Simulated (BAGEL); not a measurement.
**H2SO2 (SMILES O=[SH2]=O): B3LYP/6-31G(d) (density fitting with qzvpp-jkfit, spherical functions)**

Aim: the energy change on altering one bond length of H2SO2 at B3LYP/6-31G* (density fitting with qzvpp-jkfit, spherical functions), from 2 runs. 

The calculation is run with BAGEL 1.2.2.

7 further runs of the same task are left out: 4 that didn't finish, 3 set aside as unsound or not needed.

## Step 1: Starting point

H2SO2: 5 atoms, total charge 0, spin state singlet. SMILES: `O=[SH2]=O`. The shape is that of a GFN2-xTB optimisation.

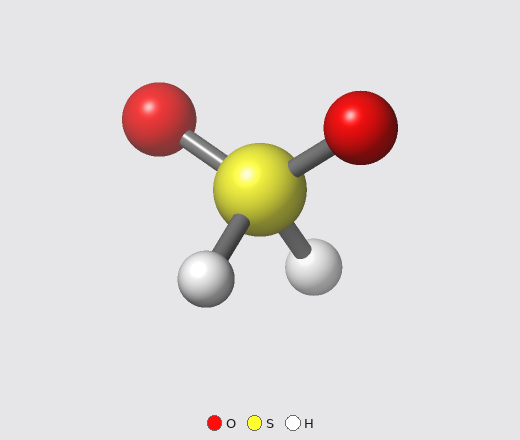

The structure, seen from a chosen angle (oxygen red, sulfur yellow, hydrogen white).

## Step 2: The energy at B3LYP/6-31G(d) (density fitting with qzvpp-jkfit, spherical functions)

dft.json

```json
{ "bagel" : [

{
  "title" : "molecule",
  "basis" : "6-31gs.json",
  "df_basis" : "qzvpp-jkfit",
  "angstrom" : true,
  "geometry" : [
    { "atom" : "O", "xyz" : [   -0.986390,    0.275820,    1.043450 ] },
    { "atom" : "S", "xyz" : [    0.013430,   -0.014140,    0.070290 ] },
    { "atom" : "O", "xyz" : [    1.269430,   -0.576280,    0.440760 ] },
    { "atom" : "H", "xyz" : [   -0.558620,   -0.842170,   -0.901330 ] },
    { "atom" : "H", "xyz" : [    0.262150,    1.156770,   -0.653170 ] }
  ]
},
{
  "title" : "ks",
  "xc_func" : "b3lyp"
},
{
  "title" : "print",
  "file" : "orbitals.molden",
  "orbitals" : true
}

]}
```

The basis set 6-31G* is read from a file made from the Basis Set Exchange's data (not shown).

Command:

```
BAGEL_NUM_THREADS=1 BAGEL dft.json > dft.out
```

What it wrote:

```text
* using 1 threads per process

  ===============================================================
  ===============================================================

  *** Geometry ***

  { "atom" : "O", "xyz" : [     -1.864007,      0.521224,      1.971835 ] },
  { "atom" : "S", "xyz" : [      0.025379,     -0.026721,      0.132829 ] },
  { "atom" : "O", "xyz" : [      2.398875,     -1.089011,      0.832916 ] },
  { "atom" : "H", "xyz" : [     -1.055639,     -1.591471,     -1.703267 ] },
  { "atom" : "H", "xyz" : [      0.495392,      2.185978,     -1.234312 ] },

  Number of auxiliary basis functions:      318

  Since a DF basis is specified, we compute 2- and 3-index integrals:
    o Being stored without compression. Storage requirement is 0.006 GB

  Number of basis functions:       50
  Number of electrons      :       34

    * METHOD: MOLECULE                             0.08

  *** Kohn-Sham DFT ***

    * Removing 7898 points whose weight is below 1.00e-10
    * Grid points: 66632

  === Nuclear Repulsion ===
   128.4534357219

       - DIIS with orbital gradients will be used.

  === KS iteration (b3lyp / 6-31gs.json) ===
      0       -532.51545171          0.18527882           0.12
      1       -536.19047288          0.19664368           0.10
      2       -542.54477509          0.15658115           0.09
      3       -549.57157686          0.02446420           0.09
      4       -549.67192969          0.01592722           0.09
      5       -549.70687274          0.00816926           0.09
      6       -549.72012144          0.00026645           0.09
      7       -549.72013640          0.00006938           0.09
      8       -549.72013582          0.00008610           0.09
      9       -549.72013727          0.00002261           0.09
     10       -549.72013737          0.00000256           0.09
     11       -549.72013737          0.00000112           0.09
     12       -549.72013737          0.00000035           0.09
     13       -549.72013737          0.00000007           0.09
     14       -549.72013737          0.00000003           0.09
     15       -549.72013737          0.00000002           0.09
     16       -549.72013737          0.00000001           0.09
    * SCF iteration converged.

    * Permanent dipole moment:
           (    0.237179,    -0.252174,     1.244183) a.u.

    * METHOD: KS                                   1.77

    * METHOD: PRINT                                0.01

  ===============================================================
```

It took 2 s on 1 thread of Arm Neoverse V1, shared host; peak memory 0.19 GiB.

## Step 3: The distorted shape

input.json

```json
{ "bagel": [

{
  "title": "molecule",
  "basis": "6-31gs.json",
  "df_basis": "qzvpp-jkfit",
  "angstrom": true,
  "geometry": [
    { "atom": "O", "xyz": [      -1.486321,       0.420806,       1.530051 ] },
    { "atom": "S", "xyz": [       0.013430,      -0.014140,       0.070290 ] },
    { "atom": "O", "xyz": [       1.269430,      -0.576280,       0.440760 ] },
    { "atom": "H", "xyz": [      -0.558620,      -0.842170,      -0.901330 ] },
    { "atom": "H", "xyz": [       0.262150,       1.156770,      -0.653170 ] }
  ]
},

{ "title": "ks", "xc_func": "b3lyp" },

{ "title": "print", "file": "orbitals.molden", "orbitals": true }

]}
```

The basis set 6-31G* is read from a file made from the Basis Set Exchange's data (not shown).

Command:

```
BAGEL_NUM_THREADS=1 BAGEL input.json > input.out
```

What it wrote:

```text
* using 1 threads per process

  ===============================================================
  ===============================================================

  *** Geometry ***

  { "atom" : "O", "xyz" : [     -2.808740,      0.795208,      2.891377 ] },
  { "atom" : "S", "xyz" : [      0.025379,     -0.026721,      0.132829 ] },
  { "atom" : "O", "xyz" : [      2.398875,     -1.089011,      0.832916 ] },
  { "atom" : "H", "xyz" : [     -1.055639,     -1.591471,     -1.703267 ] },
  { "atom" : "H", "xyz" : [      0.495392,      2.185978,     -1.234312 ] },

  Number of auxiliary basis functions:      318

  Since a DF basis is specified, we compute 2- and 3-index integrals:
    o Being stored without compression. Storage requirement is 0.006 GB

  Number of basis functions:       50
  Number of electrons      :       34

    * METHOD: MOLECULE                             0.08

  *** Kohn-Sham DFT ***

    * Removing 7045 points whose weight is below 1.00e-10
    * Grid points: 67485

  === Nuclear Repulsion ===
   109.0352665521

       - DIIS with orbital gradients will be used.

  === KS iteration (b3lyp / 6-31gs.json) ===
      0       -515.01315445          0.13834612           0.13
      1       -465.39254863          0.21480674           0.10
      2       -509.13081088          0.23966729           0.09
      3       -532.04945294          0.09874892           0.09
      4       -529.50500503          0.21915240           0.09
      5       -544.97998063          0.10574621           0.09
      6       -546.58547786          0.09047144           0.09
      7       -546.60851989          0.08497299           0.09
      8       -546.47683351          0.08724981           0.09
      9       -531.78763880          0.12021825           0.09
     10       -547.54757603          0.07400032           0.09
     11       -548.42858549          0.05691385           0.09
     12       -548.57753866          0.05368050           0.09
     13       -548.62808810          0.05411870           0.09
     14       -548.40914689          0.05801246           0.09
     15       -541.88369102          0.09350607           0.09
     16       -548.59719814          0.05366124           0.09
     17       -548.68607393          0.05246590           0.09
     18       -548.34446695          0.05957232           0.09
     19       -547.81487821          0.07272173           0.09
     20       -548.61565060          0.05388149           0.09
     21       -543.01415350          0.09344919           0.09
     22       -548.64546750          0.05406383           0.09
     23       -548.74559767          0.05075301           0.09
     24       -548.62042274          0.05512233           0.09
     25       -548.89336646          0.04588910           0.09
     26       -548.82821207          0.05048351           0.09
     27       -548.07003234          0.07555009           0.09
     28       -549.50453606          0.01672198           0.09
     29       -549.57466106          0.00456912           0.09
     30       -549.57876141          0.00233036           0.09
     31       -549.58024628          0.00065787           0.09
     32       -549.58033803          0.00026081           0.09
     33       -549.58035844          0.00001062           0.09
     34       -549.58035847          0.00000258           0.09
     35       -549.58035847          0.00000045           0.09
     36       -549.58035847          0.00000024           0.09
     37       -549.58035847          0.00000006           0.09
     38       -549.58035847          0.00000003           0.09
     39       -549.58035847          0.00000002           0.09
     40       -549.58035847          0.00000001           0.09
    * SCF iteration converged.

    * Permanent dipole moment:
           (   -0.241458,    -0.120951,     1.772094) a.u.

    * METHOD: KS                                   3.83

    * METHOD: PRINT                                0.01

  ===============================================================
```

Run time: 4.2 s. Hardware: 1 thread of Arm Neoverse V1, shared host; peak memory 0.19 GiB.

## Step 4: Summary of results

At B3LYP/6-31G* (density fitting with qzvpp-jkfit, spherical functions):

| quantity | value |
| --- | --- |
| first shape: total energy | -549.72014 Eh |
| first shape: dipole moment | 3.28 D |
| first shape: HOMO energy | -8.81 eV |
| first shape: LUMO energy | 0.09 eV |
| first shape: HOMO–LUMO gap | 8.90 eV |
| distorted shape: total energy | -549.58036 Eh |
| distorted shape: dipole moment | 4.56 D |
| distorted shape: HOMO energy | -6.83 eV |
| distorted shape: LUMO energy | -3.15 eV |
| distorted shape: HOMO–LUMO gap | 3.68 eV |
| energy change with the O1–S2 bond stretched from 1.425 to 2.138 Å | 3.804 eV |

With the O1–S2 bond stretched from 1.425 to 2.138 Å the energy rises by 3.80 eV (367 kJ/mol). The first shape isn't relaxed at this level, so the change isn't measured from a minimum. A restricted reference can't describe the breaking bond well at this length.
